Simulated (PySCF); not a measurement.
## Electronic structure of C₂H₇NSi₂ in real space

```yaml
atoms:
  - { symbol: C, position_ang: [-1.2445, -0.9959, 0.8032] }
  - { symbol: Si, position_ang: [-0.4010, 0.0757, -0.5245] }
  - { symbol: Si, position_ang: [1.9152, 0.0431, -0.4059] }
  - { symbol: C, position_ang: [-1.0132, 1.8130, -0.1867] }
  - { symbol: N, position_ang: [-1.3512, 2.8872, 0.0283] }
  - { symbol: H, position_ang: [-0.9372, -0.6980, 1.8025] }
  - { symbol: H, position_ang: [-0.9819, -2.0429, 0.6773] }
  - { symbol: H, position_ang: [-2.3277, -0.9200, 0.7586] }
  - { symbol: H, position_ang: [-1.0004, -0.2298, -1.8359] }
  - { symbol: H, position_ang: [2.4041, 0.4748, 0.9058] }
  - { symbol: H, position_ang: [2.5212, 0.9085, -1.4183] }
  - { symbol: H, position_ang: [2.4179, -1.3164, -0.6304] }
```

Geometry: GFN2-xTB.

Theory: PySCF 2.14.0, PBE0/pcSseg-1, SCF density, gas phase, non-relativistic.

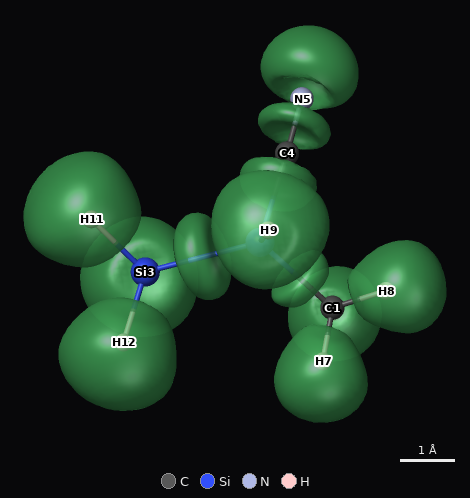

Figure 1. Isosurface of the ELF at 0.8 (green), seen at a tilt. Core shells and regions of very low density are left out.

Q: Where are the electrons localised?

A: The surface consists of one region between bonded C–N atoms (shared pairs), two regions between bonded C–Si atoms (shared pairs), one region between bonded Si–Si atoms (shared pairs), seven regions around hydrogen nuclei and one lobe on N, pointing away from the bonds (lone pairs). Profiles from the grid: C–N (1.15 Å): the ELF peaks at about 0.85 between the atoms: a multiple bond. C–Si (1.87 Å): the ELF peaks at about 1 between the atoms, as expected for a shared electron pair.

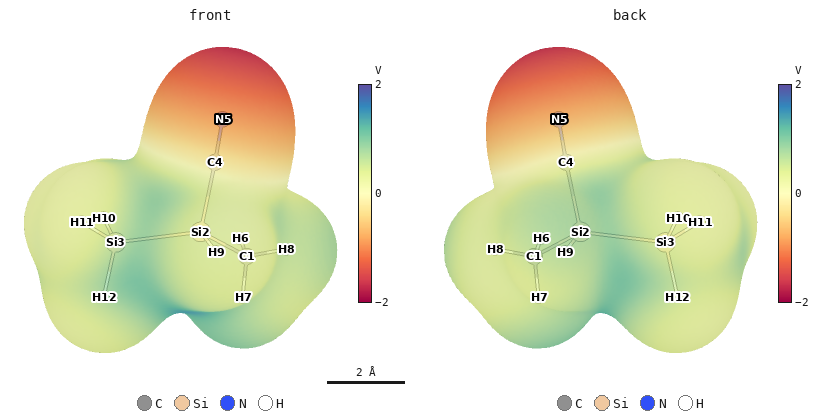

Figure 2. The electrostatic potential painted on the density surface at 0.001 e/bohr³, seen from the front and from behind; the colour scale runs from red (negative) to blue (positive).

Q: Describe the electrostatic potential map.

A: The most negative region (about −1.6 V) lies over N5, the most positive (about +1.3 V) over Si2. N5 is a likely acceptor of a hydrogen bond.

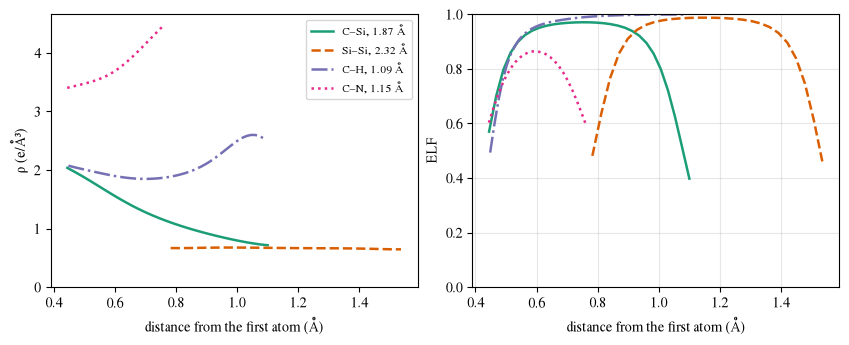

Figure 3. Total electron density and electron localisation function along straight lines between neighbouring atoms. The curves leave out the atomic cores.

Q: What kind of bonding do the profiles show?

A: C–Si (1.87 Å): the density is about 0.87 e/Å³ at the midpoint; the ELF peaks at about 1 between the atoms, as expected for a shared electron pair.
Si–Si (2.32 Å): the density is about 0.67 e/Å³ at the midpoint; the ELF peaks at about 1 between the atoms, as expected for localised, covalent bonding.
C–H (1.09 Å): ρ at the midpoint is about 2 e/Å³; the ELF climbs to about 1 towards the hydrogen, as it does in any bond to H (a covalent bond by its length).
C–N (1.15 Å): the density is about 3.6 e/Å³ at the midpoint; the ELF peaks at about 0.85 between the atoms (a multiple bond).

Cost: the PBE0/pcSseg-1 NMR shielding run behind this (12 atoms in its input) took 30 s of wall time on one thread of Arm Neoverse N1, with a peak memory of 0.64 GiB. The host was shared, so the time is rough.
